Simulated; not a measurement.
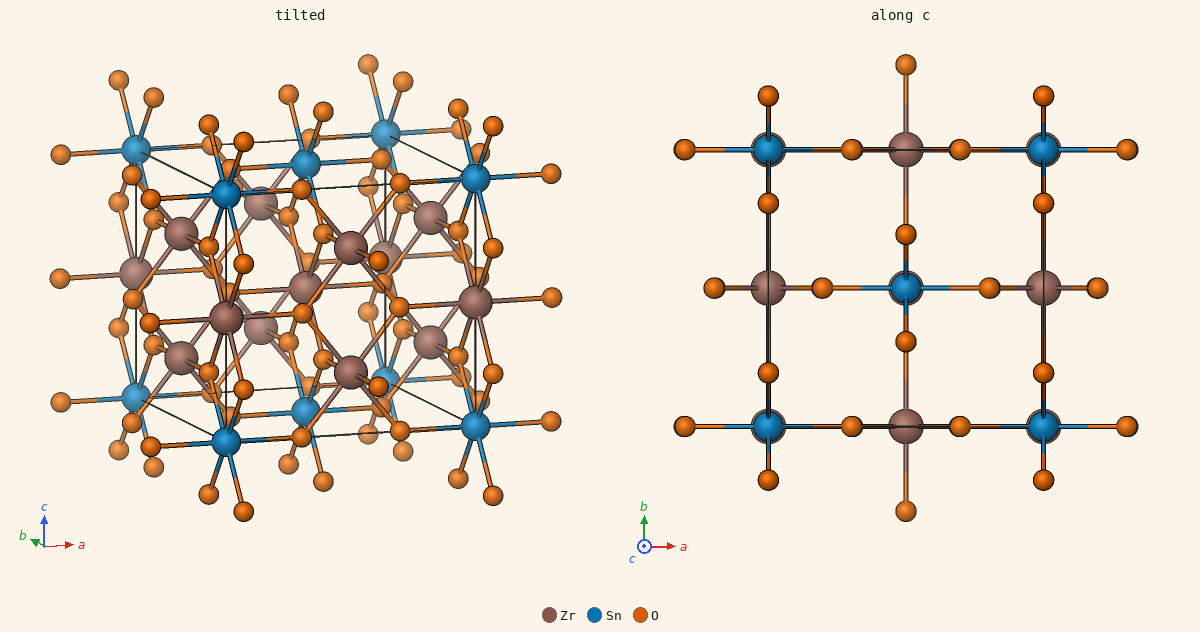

A ball-and-stick picture of a crystal structure, seen slightly off an axis and along the c axis. The wireframe shows the conventional unit cell. A few atoms beyond the faces are included.

Zr₃SnO₈, space group Cmmm (No. 65), a = 6.831 Å, b = 6.872 Å, c = 6.489 Å, α = 90.00°, β = 90.00°, γ = 90.00°. It derives from a structure type filled with these elements by a generator (whether the compound takes this form wasn't checked). Earlier steps of the study, as a rule a relaxation of our own, may have changed the cell and positions, so they can lie some per cent off the listed ones. It was run through an electronic-structure code as a DFT input.

This one geometry was computed with an electronic-structure code (DFT, plane waves, PAW) at five levels of theory: PBE with spin-orbit coupling, HSE06, r2SCAN, PBE0 and PBE. It was relaxed beforehand with r2SCAN.

Which level gives the highest pressure at this volume, and what does that say about its equilibrium volume?

Highest: PBE with spin-orbit coupling (4.2 GPa) and PBE (4.2 GPa), which points to the largest equilibrium volume. Lowest, with the smallest volume: HSE06 (-1.9 GPa) and PBE0 (-1.9 GPa). Levels within 0.5 GPa of each other can't be told apart.

How does the band gap change with the level of theory?

PBE: a gap of 2.76 eV, direct; PBE with spin-orbit coupling: a gap of 2.77 eV, direct; r2SCAN: a gap of 3.33 eV, direct; HSE06: a gap of 4.39 eV, direct; PBE0: a gap of 5.14 eV, direct.

Collect the results in a table.

| level | cutoff (eV) | k-mesh of the run's cell | gap (eV) | pressure (GPa) |
| --- | --- | --- | --- | --- |
| PBE with spin-orbit coupling | 420 | 6×6×4 | 2.77 | 4.2 |
| HSE06 | 420 | 4×4×2 | 4.39 | -1.9 |
| r2SCAN | 500 | 6×6×4 | 3.33 | 0.0 |
| PBE0 | 420 | 4×4×2 | 5.14 | -1.9 |
| PBE | 420 | 6×6×4 | 2.76 | 4.2 |

Gaps are taken on the k-mesh, the band path or extra points of each run.

Timing: 5 timed runs behind this (inputs of 12 atoms) took 16 to 79 s of wall time each (median 30 s), on one NVIDIA H100 GPU, with 2 threads of AMD EPYC 7R13 (Zen 3). For example: PBE band structure, 16 s; r2SCAN single point, 30 s; PBE0 single point, 74 s; HSE06 single point, 79 s. The times give a sense of scale, and aren't a controlled comparison. The hosts were shared with other jobs. The program was a development build.
